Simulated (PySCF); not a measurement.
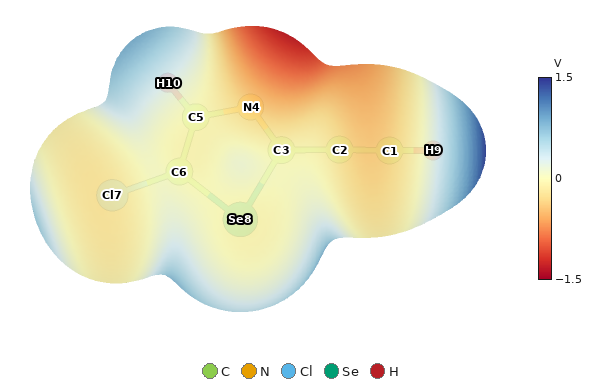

Figure 1: C$_{5}$H$_{2}$ClNSe (SMILES C#Cc1ncc(Cl)[se]1). The electrostatic potential painted on the density surface at 0.001 e/bohr³, seen across its widest extent; red is negative and blue positive.

Geometry: GFN2-xTB.

Method: PySCF 2.14.0, B3LYP/def2-SVPD, SCF density, gas phase.

```xyz
10

C    -3.1354   -0.1281    0.3538
C    -1.9343   -0.0673    0.3182
C    -0.5388   -0.0344    0.2776
N     0.1772    1.0277    0.1959
C     1.5028    0.8253    0.1711
C     1.9275   -0.4718    0.2352
Cl    3.5495   -0.9906    0.2234
Se    0.4886   -1.6724    0.3440
H    -4.1837   -0.1614    0.3837
H     2.1554    1.6777    0.1033
```

**Where is the surface potential most negative and most positive?**

The most negative region (about −1.3 V) lies over N4, the most positive (about +1.4 V) over H9. Cl7 shows a σ-hole: about +0.6 V at the tip opposite its bond, against about −0.1 V on its flanks. N4 is a likely acceptor of a hydrogen bond.

Cost: the TDDFT B3LYP/def2-SVPD run behind this (10 atoms in its input) took 41 s (wall time) on one thread of Arm Neoverse V2, with a peak memory of 0.86 GiB. The host was shared with other jobs, which can slow a run.
